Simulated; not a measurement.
# Phonon-limited resistivity of ZrNb2 in the C11b ordering

The plan: relax ZrNb2 in the C11b ordering, check its phonons, and, if the lattice is stable, compute its Eliashberg function and ρ(T). The first relaxation steps of the session are not shown, so no cell shown is the starting entry, unless a step says so.

Method: DFT LDA, scalar-relativistic, plane waves, PAW.

The structure was built from a prototype and need not be the compound's stable phase.

## Step 1: The cell after earlier relaxation steps

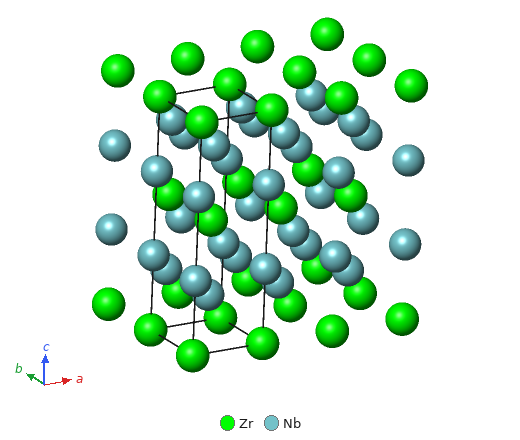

The cell as given, slightly off an axis (zirconium green, niobium teal). 3×2×1 cells are drawn. This picture shows the conventional cell, with its axes. Some periodic images of atoms are drawn too.

## Step 2: Relaxing tightly for phonons

Phonons are second derivatives about the minimum, so the remaining forces must be small: the thresholds are tightened. Earlier relaxation steps are not shown.

The input, input.yaml:

```yaml
crystal:
  lattice:
    - [3.313005472, 0.0, -1.6219e-06]
    - [0.0, 3.313005472, -1.6219e-06]
    - [1.6565052107, 1.6565052107, 5.054961427]
  atoms:
    - { symbol: Zr, position: [0.0, 0.0, 0.0] }
    - { symbol: Nb, position: [0.6798266225, 0.6798266225, 0.6403467549] }
    - { symbol: Nb, position: [0.3201733775, 0.3201733775, 0.3596532451] }
kpoints:
  mp_grid: { grid: [8, 8, 8] }
hamiltonian:
  xc: lda
scf:
  occupations: { method: methfessel_paxton, width: 0.2 }
output:
  forces: true
  stress: true
  eigenvalues: true
relax:
  adjacent_minimum: "off"
  f_tol: 0.001
  max_steps: 60
  cell: { stress_tol: 0.01 }
```

Run with:

```console
$ dft run input.yaml --threads 4 --pin off --max-ram 8192MiB --backend cpu --events-out ev --progress --plain --runs-dir out
```

Numbers of over 12 decimals in the logs are rounded to 6 here.

Log:

```text
[the first part of the log is left out]
  E_paw        = -8780.531748  (= ΣΔE_a)
  E_vpaw       = -307.211258  (= ΣTr[D̂ρ^β])
  E_aug_tail   = 0.000035  (compensation charges beyond the density's cutoff)
  E_ewald      = -3760.217658
  E_core_change = 1.221790  (= ΣΔE_core)
  E_smearing   = -0.003798  (= −TS)
  E_closure    = -0.000000  (closes the sum)
  Σ components = -12962.557609   (vs F -12962.557609, Δ=0.00e0)
--- Forces (eV/Å), atoms counted from 1 ---
  atom   1  Zr    -0.00000000     0.00000000     0.00000000
  atom   2  Nb     0.00000000     0.00000000     0.00023631
  atom   3  Nb    -0.00000000    -0.00000000    -0.00023631
  max |Σ_I F_I| component: 8.67e-19 eV/Å
--- Stress (GPa, compression-positive) ---
       -0.000550      -0.000000       0.000000
       -0.000000      -0.000550       0.000000
        0.000000       0.000000       0.002064
  P = ⅓ Tr σ = 0.0003 GPa (0.003 kbar)
--- Band table (eV; the first three rows and the last of 59) ---
  k-point 0: bands = ["-36.9686", "-36.6115", "-30.8221", "-13.2807", "-13.2459", "-13.2459", "-12.8244", "-12.4767", "-12.4767", "-8.9051", "-8.7746", "-8.7746", "11.3239", "14.0150", "14.8565", "14.8869", "15.3938", "17.4583", "17.6918", "17.6918", "19.2550", "19.2550", "20.0374"]
  k-point 1: bands = ["-36.9680", "-36.6121", "-30.8224", "-13.2756", "-13.2480", "-13.2480", "-12.8229", "-12.4742", "-12.4742", "-8.9150", "-8.7747", "-8.7747", "11.4650", "13.8708", "14.4678", "14.9978", "15.6648", "17.4958", "17.6808", "17.6808", "18.8292", "18.8292", "20.3602"]
  k-point 2: bands = ["-36.9666", "-36.6135", "-30.8229", "-13.2632", "-13.2532", "-13.2532", "-12.8195", "-12.4680", "-12.4680", "-8.9390", "-8.7749", "-8.7749", "11.8722", "13.6269", "14.0153", "14.7039", "16.2815", "17.5956", "17.6620", "17.6620", "18.3224", "18.3224", "19.7695"]
  k-point 58: bands = ["-36.7517", "-36.7493", "-30.7576", "-13.6516", "-13.6516", "-13.0161", "-12.9650", "-12.5463", "-12.5463", "-9.1115", "-9.1115", "-8.8935", "14.0628", "14.1574", "15.5350", "15.5350", "16.1695", "16.2836", "16.2836", "18.7148", "18.7148", "20.3377", "20.7318"]
--- Relaxed structure (5 steps of the walk, 5 accepted, 1 SCFs on fresh bases) ---
  F+E_penalty+E_count = -12962.55760863 eV   max|allowed force component| = 2.363e-4 eV/Å   (the final SCF, on the basis selected at the relaxed cell)
  cell:  # Å, volume = 55.6752 Å³
    - [3.311620, -3.9684135797886774e-13, -1.6212265956863667e-6]
    - [-3.968413579790567e-13, 3.311620, -1.6212265956867528e-6]
    - [1.655812, 1.655812, 5.076691]
  atoms:
    - { symbol: Zr, position: [0, 0, 0] }
    - { symbol: Nb, position: [0.680696, 0.680696, 0.638608] }
    - { symbol: Nb, position: [0.319304, 0.319304, 0.361392] }
```

Wall time 27 s (4 threads of Arm Neoverse N1, shared host); peak memory 0.42 GiB.

Step by step:

```
step  energy less that of the first step (eV)  largest force component (eV/Å)  pressure (GPa)  volume (Å³)
   1                                   0.0000                          0.0715            0.28        55.48
   2                                  -0.0004                          0.0279           -0.56        55.93
   3                                  -0.0007                          0.0432            0.45        55.54
   4                                  -0.0010                          0.0042           -0.01        55.67
   5                                  -0.0010                          0.0002            0.00        55.68
   6                                  -0.0010                          0.0002            0.00        55.68
```

The log counts 1 steps on a newly chosen plane-wave basis, not all of them marked here; energy and pressure can jump at such steps.

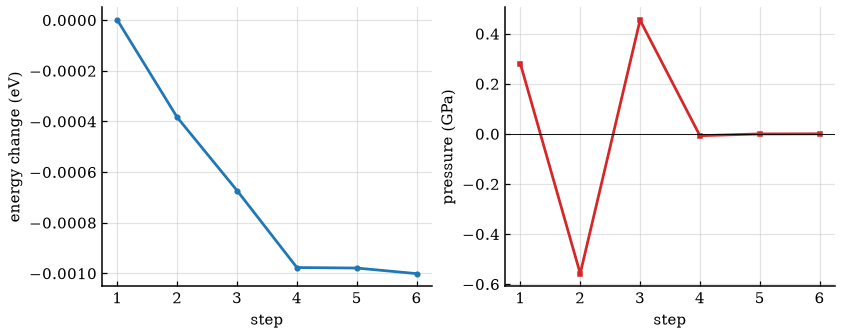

Energy and pressure along the relaxation.

```
conventional cell, symmetrised  before   after  change
                         a (Å)   3.313   3.312  -0.0 %
                         b (Å)   3.313   3.312  -0.0 %
                         c (Å)  10.110  10.153  +0.4 %
              volume (Å³/atom)   18.49   18.56  +0.3 %
```

Final coordinates:

```cif
data_structure
_symmetry_space_group_name_H-M 'P 1'
_symmetry_Int_Tables_number 1
_cell_length_a 3.3116
_cell_length_b 3.3116
_cell_length_c 5.5907
_cell_angle_alpha 72.772
_cell_angle_beta 72.772
_cell_angle_gamma 90.000
_cell_volume 55.68
loop_
_atom_site_label
_atom_site_type_symbol
_atom_site_fract_x
_atom_site_fract_y
_atom_site_fract_z
_atom_site_occupancy
Zr1 Zr 0.00000 0.00000 0.00000 1
Nb2 Nb 0.68070 0.68070 0.63861 1
Nb3 Nb 0.31930 0.31930 0.36139 1
```

This step gave:

```yaml
pressure: 3.21e-4 GPa
volume_per_atom: 18.56 Å³
metallic_on_mesh: yes
gap_on_the_k_mesh: 0 eV
```

The largest force is now 2.4e-4 eV/Å and the largest stress component 0.0021 GPa, small enough for phonons.

## Step 3: Coupling and resistivity: q 2×2×2, k 8×8×8, scattering 12×12×12

Phonons, couplings and the Boltzmann equation in one run.

The input, input.yaml:

```yaml
crystal:
  lattice:
    - [3.311619817, 0.0, -1.6212e-06]
    - [0.0, 3.311619817, -1.6212e-06]
    - [1.6558123938, 1.6558123938, 5.0766905521]
  atoms:
    - { symbol: Zr, position: [0.0, 0.0, 0.0] }
    - { symbol: Nb, position: [0.6806958255, 0.6806958255, 0.6386083491] }
    - { symbol: Nb, position: [0.3193041745, 0.3193041745, 0.3613916509] }
kpoints:
  mp_grid: { grid: [8, 8, 8] }
hamiltonian:
  xc: lda
scf:
  occupations: { method: methfessel_paxton, width: 0.2 }
output:
  eigenvalues: true
phonons:
  method: dfpt
  qmesh: [2, 2, 2]
  temperatures: { t_max: 1000, t_step: 50 }
  qpath:
    path:
      - [[0.0, 0.0, 0.0], [0.5, 0.5, 0.5], [0.5, 0.5, 0.75], [0.5, 0.0, 0.5], [0.0, 0.0, 0.0], [0.0, 0.0, 0.5], [0.44681008, 0.0, 0.72340504]]
      - [[0.55318992, 0.0, 0.27659496], [0.0, 0.0, 0.0]]
      - [[0.5, 0.5, 0.5], [0.55318992, 0.44681008, 0.5]]
      - [[0.44681008, 0.44681008, 0.94681008], [0.0, 0.0, 0.5]]
    npoints: 10
  electrical_resistivity:
    mesh: [12, 12, 12]
    temperatures: [20.0, 50.0, 77.0, 100.0, 150.0, 200.0, 300.0, 400.0, 600.0, 800.0]
```

Log:

```text
[the first part of the log is left out]
  E_hartree    = 633.891599
  E_xc         = -511.355827
  E_vxc        = -618.536431  (∫ρ·V_xc dr)
  E_paw        = -8780.531750  (= ΣΔE_a)
  E_vpaw       = -307.211259  (= ΣTr[D̂ρ^β])
  E_aug_tail   = 0.000035  (compensation charges beyond the density's cutoff)
  E_ewald      = -3760.217658
  E_core_change = 1.221790  (= ΣΔE_core)
  E_smearing   = -0.003798  (= −TS)
  E_closure    = -0.000000  (closes the sum)
  Σ components = -12962.557609   (vs F -12962.557609, Δ=0.00e0)
--- Band table (eV; the first three rows and the last of 59) ---
  k-point 0: bands = ["-36.9686", "-36.6115", "-30.8221", "-13.2807", "-13.2459", "-13.2459", "-12.8244", "-12.4767", "-12.4767", "-8.9051", "-8.7746", "-8.7746", "11.3239", "14.0150", "14.8565", "14.8869", "15.3938", "17.4583", "17.6918", "17.6918", "19.2550", "19.2550", "20.0374"]
  k-point 1: bands = ["-36.9680", "-36.6121", "-30.8224", "-13.2756", "-13.2480", "-13.2480", "-12.8229", "-12.4742", "-12.4742", "-8.9150", "-8.7747", "-8.7747", "11.4650", "13.8708", "14.4678", "14.9978", "15.6648", "17.4958", "17.6808", "17.6808", "18.8292", "18.8292", "20.3602"]
  k-point 2: bands = ["-36.9666", "-36.6135", "-30.8229", "-13.2632", "-13.2532", "-13.2532", "-12.8195", "-12.4680", "-12.4680", "-8.9390", "-8.7749", "-8.7749", "11.8722", "13.6269", "14.0153", "14.7039", "16.2815", "17.5956", "17.6620", "17.6620", "18.3224", "18.3224", "19.7695"]
  k-point 58: bands = ["-36.7517", "-36.7493", "-30.7576", "-13.6516", "-13.6516", "-13.0161", "-12.9650", "-12.5463", "-12.5463", "-9.1115", "-9.1115", "-8.8935", "14.0628", "14.1574", "15.5350", "15.5350", "16.1695", "16.2836", "16.2836", "18.7148", "18.7148", "20.3377", "20.7318"]
--- Phonons (Γ-DFPT): 4 representative perturbations + reference (Σ response iterations 16) ---
  ASR residual: 1.141e-5 → 0.000e0 eV/Å²; symmetrization residual: 3.218e-4 eV/Å²
  ASR residual per site (eV/Å²): 1.14e-5 8.54e-6 8.54e-6
  Γ frequencies (cm⁻¹): 0.00 0.00 0.00 140.14 140.14 161.13 161.13 171.03 185.90
--- Phonons (arbitrary-q DFPT): 4 irreducible q on the 2×2×2 mesh ---
  q = [0.0000, 0.0000, 0.0000] (star 1, of the zone-centre solve; hermiticity 4.26e-5, symmetrization 2.13e-5): -0.00 0.00 0.00 140.14 140.14 161.13 161.13 171.03 185.90
  q = [0.0000, 0.0000, -0.5000] (star 1, 4 solved perturbations in 490 linear systems a pass and spin channel, the states on 260 of 512 k-point pairs; hermiticity 1.91e-4, symmetrization 9.55e-5): -30.72 -30.72 58.84 58.84 123.94 174.00 182.51 197.86 197.86
  q = [0.0000, -0.5000, 0.0000] (star 4, 6 solved perturbations on 150 of 512 k-point pairs; hermiticity 3.42e-4, symmetrization 1.09e-5): 74.56 101.03 116.05 124.20 128.57 148.63 150.81 176.99 179.49
  q = [-0.5000, -0.5000, 0.0000] (star 2, 4 solved perturbations in 600 linear systems a pass and spin channel, the states on 260 of 512 k-point pairs; hermiticity 1.99e-4, symmetrization 9.96e-5): 119.04 124.10 131.84 134.39 137.12 151.55 152.07 166.26 166.99
  sum rule: each row above includes the acoustic sum rule's correction from the zone centre's row sums; it moved no ω² by more than (0.18 cm⁻¹)²
  mesh force constants: q→R imaginary residual 1.39e-17; ASR residual 1.141e-5 → 0.000e0 eV/Å²; symmetrization residual 7.994e-15 eV/Å²
  interpolated dispersion: 94 rows × 9 modes
  density of states and harmonic sums: on the 20×20×12 q-mesh, interpolated from the force constants of a 2×2×2 supercell (no non-analytic term)
  largest difference from the sums on the solved wave vectors: F 1.29e-1 eV, S 1.80e-4 and C_V 5.08e-5 eV/K
  zero-point energy: 0.074068 eV/cell   skipped modes (ω ≤ 0): 59, of them read as no rigid motion or as one in doubt: 56 (3.500e-2 modes/cell left out, lowest -31.29 cm⁻¹)   left out of the sums: 3.96e-3 of the cell's modes: C_V's classical limit lies that fraction below 3 k_B per atom; for a crystal, a wire or a layer, F and S can be off by more, and a phonons.interpolated_qmesh denser along its periods is the remedy for the sampling
Error: electrical resistivity: the mode of lowest frequency at the wavevector [0.0000, 0.0000, 0.4167] is imaginary, -31.29 cm⁻¹ (written negative): the force constants describe an unstable lattice; relax the structure, enlarge phonons.supercell (under dfpt, kpoints.mp_grid), or, with a block electrical_resistivity or superconductivity, name a file of force constants under which the crystal is stable (phonons.electron_phonon_force_constants)
The harmonic force constants that this run solved are whole in <dir>
```

Run time: 7.9 min. Hardware: 4 threads; peak memory 1.1 GiB.

The run ended with an error.

The program's message: “electrical resistivity: the mode of lowest frequency at the wavevector [0.0000, 0.0000, 0.4167] is imaginary, -31.29 cm⁻¹ (written negative): the force constants describe an unstable lattice; relax th …”

The run stops because a mode is imaginary on the scattering mesh, where no scattering rate is defined; denser k meshes, other smearings and, between solved wavevectors, finer q meshes show whether the instability is real.

[end of part 1 of 3]

[Logs are printed without paths, hosts, clocks, repeated set-up lines and the standing remarks that a program may print on its own settings, such as how far it seeks lower states.]

[Hosts, paths, dates, database ids (printed as entryN), source tags and the programs' standing remarks are cut or masked in the printed files.]
